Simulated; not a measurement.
# States layer by layer in H/Al(100)

The density of states of H/Al(100), projected onto the atoms of each layer (r²SCAN, 5 × 5 k-points in the plane). Symbols along the top name the layers, the dashed line is the Fermi level. The brightest or darkest 1 % of values share one colour.

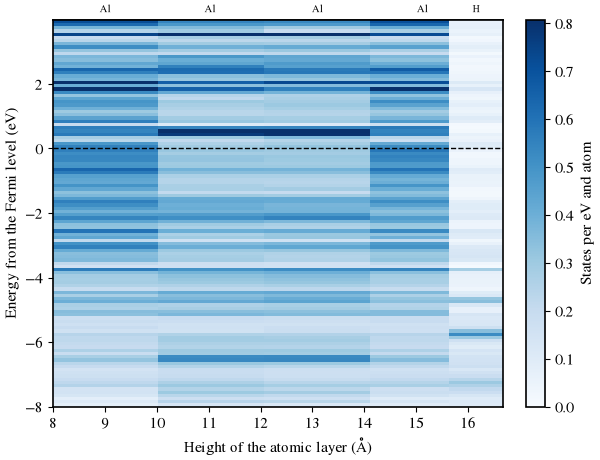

Within 1 eV of the Fermi level the Al layer at 9.0 Å has the most states, 0.49 per eV and atom, and the H layer at 16.2 Å (one atom a cell, where full layers have four) the fewest, 0.06. There is one H atom to 32.8 Å² of surface. H sits on the upper face alone, at bridge sites; whether it would rather sit elsewhere isn't told here. The lower face is bare.

Values given without a source come from calculations.

Measured cost: 2.2 min on 4 threads of Arm Neoverse V2, shared host (relaxation of atoms and DOS, r2SCAN, Al16H, 17 atoms, k-mesh 5×5×1, cutoff 500 eV).
